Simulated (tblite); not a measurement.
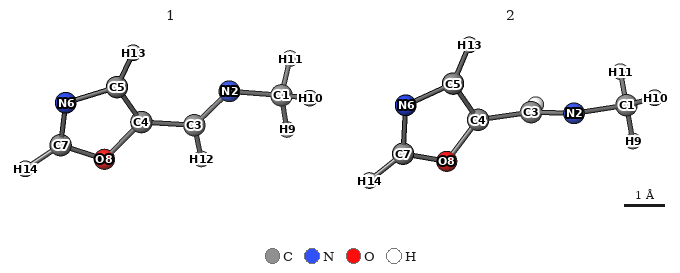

Two geometries of C₅H₆N₂O, drawn at one scale. One is the start of a relaxation, the other its converged end. Style: ball-and-stick. Shown at a tilt.

Method: tblite, GFN2-xTB geometry optimisation, gas phase. 

Question: Which one is relaxed?

Answer: Structure 1 is the relaxed one. Over 99 geometry steps the energy falls by 83.5 kJ/mol. The largest move after the best rigid fit is that of H12, 1.47 Å. By element the largest moves are H 1.47 Å, N 0.61 Å, C 0.37 Å, O 0.14 Å. Near-neighbour distances that change, for instance: N6–C7 1.361 → 1.294 Å, C1–N2 1.480 → 1.424 Å, C4–O8 1.313 → 1.361 Å, C7–O8 1.301 → 1.333 Å. Among the angles between lasting bonds that change: N2–C1–H9 104.8° → 113.9°, C3–C4–C5 124.4° → 133.2°, O8–C7–H14 127.7° → 119.2°. Groups turn about C1–N2 by about 75°, C3–C4 by about 70°.

Timing: the GFN2-xTB geometry optimisation behind this (14 atoms in its input) took 0.79 s on one thread of Arm Neoverse N1, with a peak memory of 0.18 GiB. The host was shared with other jobs.
